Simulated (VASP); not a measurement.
# Interstitial N in Co, part 3 of 4

How easily does interstitial N form in Co? The host is relaxed first, then a supercell is run with and without the defect.

VASP 6.6.1, plane waves and PAW; the level of theory is named at each step.

So far. Step 2 (Relax the host again, on a new basis): The start already met the threshold, so nothing moved. Step 3 (The supercell without the defect): The host is treated as a metal, as its relaxation found a gap under 0.3 eV or none, and only the neutral defect is run.

## Step 4: Relaxing the atoms

This step: PBEsol; plane waves and PAW (N) (VASP 6.6.1).

System of this step: N2. The cell holds 2 atoms: 2 N. Its edges and angles: a = 11.000 Å, b = 11.500 Å, c = 14.000 Å, α = 90.0°, β = 90.0°, γ = 90.0°. Vacuum lies along a, b and c.

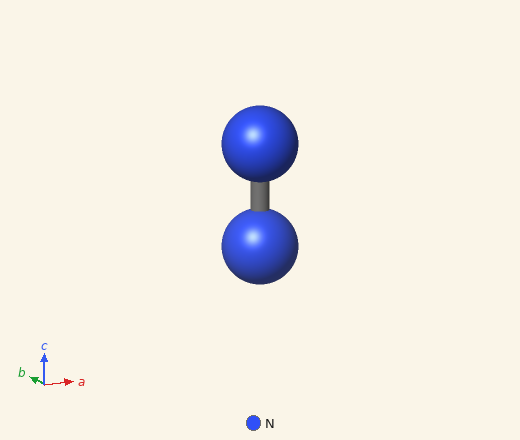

The cell of this step (nitrogen blue).

The reference for N is the N2 molecule, relaxed in a box at the cutoff of the large cell.

Contents of INCAR:

```
SYSTEM = N
PREC = Normal
ENCUT = 400
EDIFF = 1E-05
NELM = 120
ISMEAR = 0
SIGMA = 0.01
LREAL = Auto
ALGO = Fast
GGA = PS
NBANDS = 11
LORBIT = 11
LWAVE = .FALSE.
LCHARG = .FALSE.
NCORE = 8
LASPH = .TRUE.
IBRION = 2
NSW = 20
ISIF = 2
EDIFFG = -0.03
POTIM = 0.4
MAXMIX = 40
ISYM = 0
```

Contents of POSCAR:

```
N
1.0
   11.0000000000      0.0000000000      0.0000000000
    0.0000000000     11.5000000000      0.0000000000
    0.0000000000      0.0000000000     14.0000000000
N
2
Direct
    0.5000000000      0.5000000000      0.4607142900
    0.5000000000      0.5000000000      0.5392857100
```

Contents of KPOINTS:

```
Automatic mesh
0
Gamma
1 1 1
0 0 0
```

Potentials, in the order of the species: N (PBE family, release 64).

Started as:

```bash
$ mpirun -np 8 vasp_gam
```

The log of the run:

```text
[banner, memory and clock lines left out]
running    8 mpi-ranks, on    1 nodes
 distrk:  each k-point on    8 cores,    1 groups
 distr:  one band on    8 cores,    1 groups

 POSCAR found type information on POSCAR N
 POSCAR found :  1 types and       2 ions
 [... a notice as in an earlier step ...]

|                                                                             |
|               ----> ADVICE to this user running VASP <----                  |
|                                                                             |
|     You have a (more or less) 'small supercell' and for smaller cells       |
|     it is recommended to use the reciprocal-space projection scheme!        |
|     The real-space optimization is not efficient for small cells and it     |
|     is also less accurate ...                                               |
|     Therefore, set LREAL=.FALSE. in the INCAR file.                         |
|                                                                             |

 [... a notice as in an earlier step ...]

 LDA part: xc-table for (Slater+PW92), standard interpolation
 POSCAR, INCAR and KPOINTS ok, starting setup
 FFT: planning ... GRIDC
 FFT: planning ... GRID_SOFT
 FFT: planning ... GRID
 WAVECAR not read
 entering main loop
       N       E                     dE             d eps       ncg     rms          rms(c)
DAV:   1     0.992230085105E+02    0.99223E+02   -0.21254E+03    30   0.391E+02
DAV:   2     0.104364843735E+02   -0.88787E+02   -0.88537E+02    44   0.739E+01
DAV:   3    -0.161948287210E+02   -0.26631E+02   -0.26593E+02    28   0.767E+01
DAV:   4    -0.178571171676E+02   -0.16623E+01   -0.16605E+01    38   0.239E+01
DAV:   5    -0.178582573124E+02   -0.11401E-02   -0.11401E-02    28   0.596E-01    0.803E+00
RMM:   6    -0.171745222503E+02    0.68374E+00   -0.81692E-01    22   0.586E+00    0.459E+00
RMM:   7    -0.170198133551E+02    0.15471E+00   -0.11209E+00    22   0.664E+00    0.112E+00
RMM:   8    -0.170145833096E+02    0.52300E-02   -0.18975E-01    22   0.315E+00    0.437E-01
RMM:   9    -0.170089824780E+02    0.56008E-02   -0.20471E-02    22   0.110E+00    0.611E-02
RMM:  10    -0.170106048725E+02   -0.16224E-02   -0.71894E-03    22   0.520E-01    0.996E-02
RMM:  11    -0.170115149233E+02   -0.91005E-03   -0.10622E-03    22   0.250E-01    0.191E-02
RMM:  12    -0.170117846002E+02   -0.26968E-03   -0.17502E-04    22   0.861E-02    0.145E-02
RMM:  13    -0.170127741532E+02   -0.98955E-03   -0.15250E-04    21   0.631E-02    0.849E-03
RMM:  14    -0.170129710248E+02   -0.19687E-03   -0.86576E-05    21   0.350E-02    0.469E-03
RMM:  15    -0.170133072905E+02   -0.33627E-03   -0.71525E-05    21   0.400E-02    0.107E-02
RMM:  16    -0.170133289327E+02   -0.21642E-04   -0.18671E-05    18   0.248E-02    0.265E-03
RMM:  17    -0.170133791085E+02   -0.50176E-04   -0.91699E-06    17   0.172E-02    0.404E-03
RMM:  18    -0.170133871414E+02   -0.80329E-05   -0.86055E-07    16   0.615E-03
   1 F= -.17013387E+02 E0= -.17013387E+02  d E =-.170134E+02
 curvature:   0.00 expect dE= 0.000E+00 dE for cont linesearch  0.000E+00
 trial: gam= 0.00000 g(F)=  0.501E+00 g(S)=  0.000E+00 ort = 0.000E+00 (trialstep = 0.100E+01)
 search vector abs. value=  0.501E+00
 bond charge predicted
       N       E                     dE             d eps       ncg     rms          rms(c)
DAV:   1    -0.156323090734E+02    0.13811E+01   -0.99483E+01    22   0.800E+01    0.397E+00
RMM:   2    -0.154576920813E+02    0.17462E+00   -0.80582E-01    22   0.730E+00    0.214E+00
RMM:   3    -0.154249180544E+02    0.32774E-01   -0.10356E-01    22   0.293E+00    0.141E+00
RMM:   4    -0.154038581087E+02    0.21060E-01   -0.26612E-01    22   0.315E+00    0.273E-01
RMM:   5    -0.154139786436E+02   -0.10121E-01   -0.23704E-02    22   0.116E+00    0.159E-01
RMM:   6    -0.154186617058E+02   -0.46831E-02   -0.12003E-02    22   0.631E-01    0.116E-01
RMM:   7    -0.154211326308E+02   -0.24709E-02   -0.30835E-03    23   0.309E-01    0.127E-01
RMM:   8    -0.154213740830E+02   -0.24145E-03   -0.27928E-04    22   0.118E-01    0.909E-02
RMM:   9    -0.154219359037E+02   -0.56182E-03   -0.11298E-03    22   0.194E-01    0.194E-02
RMM:  10    -0.154220918100E+02   -0.15591E-03   -0.11117E-04    22   0.706E-02    0.958E-03
RMM:  11    -0.154222206607E+02   -0.12885E-03   -0.88370E-05    21   0.498E-02    0.188E-02
RMM:  12    -0.154222288771E+02   -0.82165E-05   -0.22652E-05    20   0.314E-02
   2 F= -.15422229E+02 E0= -.15422229E+02  d E =0.159116E+01
[...]
3 F= -.17032853E+02 E0= -.17032853E+02  d E =-.194660E-01
 curvature:  -0.08 expect dE=-0.287E-03 dE for cont linesearch -0.287E-03
 ZBRENT: interpolating
 opt :   0.0799  next Energy=   -17.033004 (dE=-0.196E-01)
 bond charge predicted
       N       E                     dE             d eps       ncg     rms          rms(c)
DAV:   1    -0.170330254967E+02   -0.18071E-03   -0.49406E-03    30   0.578E-01    0.349E-02
RMM:   2    -0.170330070157E+02    0.18481E-04   -0.39014E-05    21   0.445E-02    0.219E-02
RMM:   3    -0.170330036207E+02    0.33951E-05   -0.28397E-05    20   0.323E-02
   4 F= -.17033004E+02 E0= -.17033004E+02  d E =-.196165E-01
 curvature:  -0.04 expect dE=-0.380E-06 dE for cont linesearch -0.380E-06
 trial: gam= 0.00000 g(F)=  0.951E-05 g(S)=  0.000E+00 ort =-0.218E-02 (trialstep = 0.816E+00)
 search vector abs. value=  0.951E-05
 reached required accuracy - stopping structural energy minimisation
```

The job ended after 14 s (8 MPI ranks of Intel Xeon Platinum 8488C (Sapphire Rapids), shared host; peak memory 1.3 GiB).

From OUTCAR (step 4):

```text
 Found      1 irreducible k-points:

   k-points           NKPTS =      1   k-points in BZ     NKDIM =      1   number of bands    NBANDS=     11

   dimension x,y,z NGX =    54 NGY =   56 NGZ =   70
   dimension x,y,z NGXF=   108 NGYF=  112 NGZF=  140

   ENCUT  =  400.0 eV  29.40 Ry    5.42 a.u.  17.94 18.75 22.83*2*pi/ulx,y,z

   NELECT =      10.0000    total number of electrons

 E-fermi :  -9.9450

 k-point     1 :       0.0000    0.0000    0.0000
  band No.  band energies     occupation
      1     -28.0530      2.00000
      2     -13.4141      2.00000
      3     -11.4738      2.00000
      4     -11.4727      2.00000
      5     -10.0670      2.00000
      6      -2.0712      0.00000
      7      -2.0701      0.00000
      8      -0.1562      0.00000
      9       0.6049      0.00000
     10       0.6144      0.00000
    ...

  Total       -1.0328858     -0.9935156     -1.2391891      0.0000045     -0.0000125     -0.0000080
  in kB       -0.9344248     -0.8988076     -1.1210619      0.0000040     -0.0000113     -0.0000072
  external PRESSURE =      -0.9847648 kB  Pullay stress =       0.0000000 kB

  energy-cutoff  :      400.00
  volume of cell :     1771.00
      direct lattice vectors                 reciprocal lattice vectors
    11.000000000  0.000000000  0.000000000     0.090909091  0.000000000  0.000000000
     0.000000000 11.500000000  0.000000000     0.000000000  0.086956522  0.000000000
     0.000000000  0.000000000 14.000000000     0.000000000  0.000000000  0.071428571

 POSITION                                       TOTAL-FORCE (eV/Angst)
 -----------------------------------------------------------------------------------
      5.50000      5.75000      6.44215        -0.000003     -0.000007      0.011101
      5.50000      5.75000      7.55785         0.000003      0.000007     -0.011101
 -----------------------------------------------------------------------------------
    total drift:                               -0.000006      0.000007     -0.000067

  FREE ENERGIE OF THE ION-ELECTRON SYSTEM (eV)
  ---------------------------------------------------
  free  energy   TOTEN  =       -17.0330036207 eV

  energy  without entropy=      -17.0330036207  energy(sigma->0) =      -17.03300362

 total charge
# of ion       s       p       d       tot
------------------------------------------
    1        1.381   2.412   0.000   3.794
    2        1.381   2.412   0.000   3.794
--------------------------------------------------
tot          2.763   4.825   0.000   7.587

[... 1 part as in an earlier step ...]

[... 3 further parts left out ...]
```

The steps of the relaxation:

| step | energy less that of the first step (eV) | largest force (eV/Å) |
| --- | --- | --- |
| 1 | 0.0000 | 2.5480 |
| 2 | 1.5912 | 14.0802 |
| 3 | -0.0195 | 0.2210 |
| 4 | -0.0196 | 0.0111 |

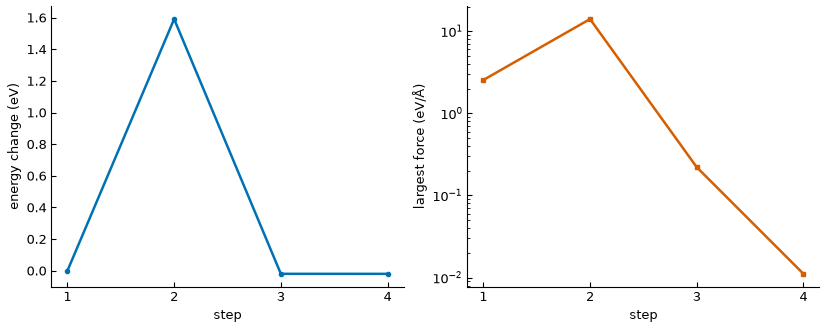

Energy and largest force along the relaxation.

Final coordinates:

```cif
data_structure
_symmetry_space_group_name_H-M 'P 1'
_symmetry_Int_Tables_number 1
_cell_length_a 11.0000
_cell_length_b 11.5000
_cell_length_c 14.0000
_cell_angle_alpha 90.000
_cell_angle_beta 90.000
_cell_angle_gamma 90.000
_cell_volume 1771.00
loop_
_atom_site_label
_atom_site_type_symbol
_atom_site_fract_x
_atom_site_fract_y
_atom_site_fract_z
_atom_site_occupancy
N1 N 0.50000 0.50000 0.46015 1
N2 N 0.50000 0.50000 0.53985 1
```

This step gave:

```
electronic steps                                      : 43
electrons                                             : 10
free energy (TOTEN)                                   : -17.03 eV
gap between the highest filled and lowest empty level : 7.996 eV
```

The run ended after 4 ionic steps, 0.020 eV below its first step, once the forces on the free atoms met EDIFFG = -0.03.

Energy at zero smearing: -17.03300 eV.

## Step 5: The defect cell

This step: PBEsol, spin-polarised from a ferromagnetic start; plane waves and PAW (Co, N) (VASP 6.6.1).

System of this step: Co36N. The cell holds 37 atoms: 36 Co and 1 N. Cell: a = 7.360 Å, b = 7.360 Å, c = 7.919 Å, α = 90.0°, β = 90.0°, γ = 120.0°. It derives from Co. Nearest the centre at fractional (0.222, 0.111, 0.125): N37 at 0.00 Å, Co1 at 1.73 Å, Co23 at 1.73 Å, Co19 at 1.73 Å, Co9 at 1.73 Å, Co7 at 1.73 Å, Co25 at 1.73 Å, Co35 at 3.00 Å.

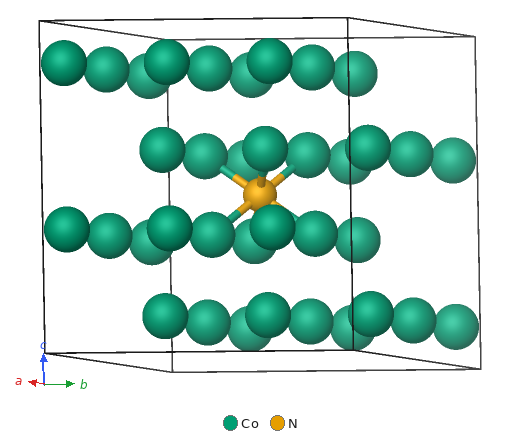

The cell of this step (cobalt teal, nitrogen orange).

The host is treated as a metal, since its gap is under 0.3 eV or closed. The run keeps 12 symmetry operations, which cuts the number of k-points but bars distortions that break them. The atoms relax at the host's fixed cell.

Contents of INCAR:

```
SYSTEM = Co36N
PREC = Normal
ENCUT = 400
EDIFF = 1E-05
NELM = 120
ISMEAR = 1
SIGMA = 0.2
LREAL = Auto
ALGO = Fast
GGA = PS
NBANDS = 234
ISPIN = 2
MAGMOM = 2 2 2 2 2 2 2 2 2 2 2 2 2 2 2 2 2 2 2 2 2 2 2 2 2 2 2 2 2 2 2 2 2 2 2 2 0
LASPH = .TRUE.
LMAXMIX = 4
LORBIT = 11
LWAVE = .FALSE.
LCHARG = .TRUE.
KPAR = 4
NCORE = 2
IBRION = 2
NSW = 50
ISIF = 2
EDIFFG = -0.03
POTIM = 0.4
MAXMIX = 40
ISYM = 2
```

Contents of POSCAR:

```
Co36N
1.0
    7.3596237477      0.0000000000      0.0000000000
   -3.6798118740      6.3736211277      0.0000000000
    0.0000000000      0.0000000000      7.9186529988
Co N
36 1
Direct
    0.0000000000      0.0000000000      0.0000000000
    0.0000000000      0.0000000000      0.5000000000
    0.0000000000      0.3333333300      0.0000000000
    0.0000000000      0.3333333300      0.5000000000
    0.0000000000      0.6666666700      0.0000000000
    0.0000000000      0.6666666700      0.5000000000
    0.3333333300      0.0000000000      0.0000000000
    0.3333333300      0.0000000000      0.5000000000
    0.3333333300      0.3333333300      0.0000000000
    0.3333333300      0.3333333300      0.5000000000
    0.3333333300      0.6666666700      0.0000000000
    0.3333333300      0.6666666700      0.5000000000
    0.6666666700      0.0000000000      0.0000000000
    0.6666666700      0.0000000000      0.5000000000
    0.6666666700      0.3333333300      0.0000000000
    0.6666666700      0.3333333300      0.5000000000
    0.6666666700      0.6666666700      0.0000000000
    0.6666666700      0.6666666700      0.5000000000
    0.1111111100      0.2222222200      0.2500000000
    0.1111111100      0.2222222200      0.7500000000
    0.1111111100      0.5555555600      0.2500000000
    0.1111111100      0.5555555600      0.7500000000
    0.1111111100      0.8888888900      0.2500000000
    0.1111111100      0.8888888900      0.7500000000
    0.4444444400      0.2222222200      0.2500000000
    0.4444444400      0.2222222200      0.7500000000
    0.4444444400      0.5555555600      0.2500000000
    0.4444444400      0.5555555600      0.7500000000
    0.4444444400      0.8888888900      0.2500000000
    0.4444444400      0.8888888900      0.7500000000
    0.7777777800      0.2222222200      0.2500000000
    0.7777777800      0.2222222200      0.7500000000
    0.7777777800      0.5555555600      0.2500000000
    0.7777777800      0.5555555600      0.7500000000
    0.7777777800      0.8888888900      0.2500000000
    0.7777777800      0.8888888900      0.7500000000
    0.2222222200      0.1111111100      0.1250000000
```

Contents of KPOINTS:

```
Automatic mesh
0
Gamma
5 5 4
0 0 0
```

The projector-augmented-wave data sets are Co and N (PBE family, release 64).

Started as:

```bash
$ mpirun -np 8 vasp_std
```

The log of the run:

```text
[banner, memory and clock lines left out]
running    8 mpi-ranks, on    1 nodes
 distrk:  each k-point on    2 cores,    4 groups
 distr:  one band on    2 cores,    1 groups

 POSCAR found type information on POSCAR CoN
 POSCAR found :  2 types and      37 ions
 [... a notice as in an earlier step ...]

 LDA part: xc-table for (Slater+PW92), standard interpolation
 POSCAR, INCAR and KPOINTS ok, starting setup
 FFT: planning ... GRIDC
 FFT: planning ... GRID_SOFT
 FFT: planning ... GRID
 WAVECAR not read
 entering main loop
       N       E                     dE             d eps       ncg     rms          rms(c)
DAV:   1     0.266511860324E+04    0.26651E+04   -0.10824E+05 15912   0.161E+03
DAV:   2     0.412887961883E+02   -0.26238E+04   -0.24491E+04 15912   0.370E+02
DAV:   3    -0.307658992812E+03   -0.34895E+03   -0.27724E+03 15920   0.168E+02
DAV:   4    -0.331279045334E+03   -0.23620E+02   -0.22752E+02 17318   0.489E+01
DAV:   5    -0.331799709948E+03   -0.52066E+00   -0.51979E+00 19456   0.644E+00    0.774E+01
RMM:   6    -0.292985585561E+03    0.38814E+02   -0.34715E+02 15912   0.737E+01    0.341E+01
RMM:   7    -0.308675096183E+03   -0.15690E+02   -0.57405E+01 15912   0.326E+01    0.753E+01
RMM:   8    -0.290713497560E+03    0.17962E+02   -0.21421E+01 15915   0.181E+01    0.302E+01
RMM:   9    -0.291662048835E+03   -0.94855E+00   -0.70122E+00 15953   0.930E+00    0.338E+01
RMM:  10    -0.287190913314E+03    0.44711E+01   -0.58333E+00 15986   0.922E+00    0.170E+01
RMM:  11    -0.286993392230E+03    0.19752E+00   -0.16619E+00 16046   0.452E+00    0.148E+01
RMM:  12    -0.286139633021E+03    0.85376E+00   -0.80321E-01 16067   0.337E+00    0.513E+00
RMM:  13    -0.286237977017E+03   -0.98344E-01   -0.19536E-01 16470   0.133E+00    0.478E+00
RMM:  14    -0.286228995885E+03    0.89811E-02   -0.17254E-01 15985   0.143E+00    0.312E+00
RMM:  15    -0.286222172977E+03    0.68229E-02   -0.67955E-02 16261   0.827E-01    0.163E+00
RMM:  16    -0.286227262127E+03   -0.50892E-02   -0.37617E-02 16359   0.653E-01    0.173E+00
RMM:  17    -0.286220074927E+03    0.71872E-02   -0.16493E-02 16243   0.450E-01    0.384E-01
RMM:  18    -0.286220329019E+03   -0.25409E-03   -0.67610E-03 19791   0.148E-01    0.173E-01
RMM:  19    -0.286220471892E+03   -0.14287E-03   -0.13788E-03 21505   0.687E-02    0.129E-01
RMM:  20    -0.286220556666E+03   -0.84773E-04   -0.20219E-04 17451   0.384E-02    0.861E-02
RMM:  21    -0.286220530802E+03    0.25863E-04   -0.85600E-05 16417   0.277E-02    0.184E-02
RMM:  22    -0.286220534280E+03   -0.34779E-05   -0.35720E-05 11738   0.126E-02
   1 F= -.28622053E+03 E0= -.28622642E+03  d E =-.286221E+03  mag=    53.9165
 curvature:   0.00 expect dE= 0.000E+00 dE for cont linesearch  0.000E+00
 trial: gam= 0.00000 g(F)=  0.214E+01 g(S)=  0.000E+00 ort = 0.000E+00 (trialstep = 0.100E+01)
 search vector abs. value=  0.214E+01
 bond charge predicted
       N       E                     dE             d eps       ncg     rms          rms(c)
DAV:   1    -0.285940674646E+03    0.27986E+00   -0.33663E+02 16484   0.363E+01    0.126E+01
RMM:   2    -0.286666157225E+03   -0.72548E+00   -0.83466E+00 15944   0.119E+01    0.604E+00
RMM:   3    -0.286897877465E+03   -0.23172E+00   -0.20187E+00 16906   0.400E+00    0.370E+00
RMM:   4    -0.286915518612E+03   -0.17641E-01   -0.67254E-01 19893   0.211E+00    0.167E+00
RMM:   5    -0.286909954627E+03    0.55640E-02   -0.51077E-02 16811   0.584E-01    0.907E-01
RMM:   6    -0.286908634657E+03    0.13200E-02   -0.10609E-02 17585   0.250E-01    0.348E-01
RMM:   7    -0.286908637664E+03   -0.30076E-05   -0.31275E-03 19303   0.122E-01    0.151E-01
RMM:   8    -0.286908556145E+03    0.81519E-04   -0.81690E-04 20337   0.574E-02    0.929E-02
RMM:   9    -0.286908503719E+03    0.52426E-04   -0.20279E-04 18617   0.296E-02    0.388E-02
RMM:  10    -0.286908499854E+03    0.38649E-05   -0.34172E-05 11616   0.128E-02
   2 F= -.28690850E+03 E0= -.28691278E+03  d E =-.687966E+00  mag=    54.2372
[...]
3 F= -.28697618E+03 E0= -.28698103E+03  d E =-.755649E+00  mag=    54.1376
[...]
4 F= -.28697632E+03 E0= -.28698114E+03  d E =-.755781E+00  mag=    54.1432
[...]
5 F= -.28700894E+03 E0= -.28701395E+03  d E =-.326229E-01  mag=    54.1199
[...]
6 F= -.28701455E+03 E0= -.28701965E+03  d E =-.382385E-01  mag=    54.1048
[...]
7 F= -.28701455E+03 E0= -.28701965E+03  d E =-.382331E-01  mag=    54.1037
 curvature:  -0.80 expect dE=-0.143E-02 dE for cont linesearch -0.127E-04
 ZBRENT: bracketing found
 ZBRENT: accuracy reached
 trial: gam= 0.04738 g(F)=  0.178E-02 g(S)=  0.000E+00 ort =-0.898E-03 (trialstep = 0.107E+01)
 search vector abs. value=  0.181E-02
 bond charge predicted
       N       E                     dE             d eps       ncg     rms          rms(c)
DAV:   1    -0.287014848938E+03   -0.30279E-03   -0.31635E-01 16040   0.108E+00    0.259E-01
RMM:   2    -0.287015714838E+03   -0.86590E-03   -0.50295E-03 15912   0.308E-01    0.136E-01
RMM:   3    -0.287015910232E+03   -0.19539E-03   -0.11122E-03 16159   0.916E-02    0.579E-02
RMM:   4    -0.287015914689E+03   -0.44577E-05   -0.28618E-04 19459   0.460E-02    0.463E-02
RMM:   5    -0.287015890524E+03    0.24165E-04   -0.37490E-05 12710   0.186E-02    0.231E-02
RMM:   6    -0.287015892516E+03   -0.19919E-05   -0.13073E-05  8775   0.110E-02
   8 F= -.28701589E+03 E0= -.28702111E+03  d E =-.134426E-02  mag=    54.1059
 trial-energy change:   -0.001344  1 .order   -0.001328   -0.001869   -0.000787
 step:   1.8566(harm=  1.8566)  dis= 0.00343  next Energy=  -287.016163 (dE=-0.161E-02)
 reached required accuracy - stopping structural energy minimisation
```

Wall time 30 min (8 MPI ranks); peak memory 5.5 GiB.

(Continued in part 4 of 4.)

[Lines on the potential files, build, host, timing and source positions are cut from VASP's logs without a mark.]

[Logs are printed without paths, hosts, clocks, repeated set-up lines and the standing remarks that a program may print on its own settings, such as how far it seeks lower states.]

[Hosts, paths, dates, database ids (printed as entryN), source tags and the programs' standing remarks are cut or masked in the printed files.]

[Runs that stopped without an error message from VASP are left out.]

[In band tables of VASP the shares of atoms and orbitals are scaled to a sum of 1 inside the atoms' spheres.]
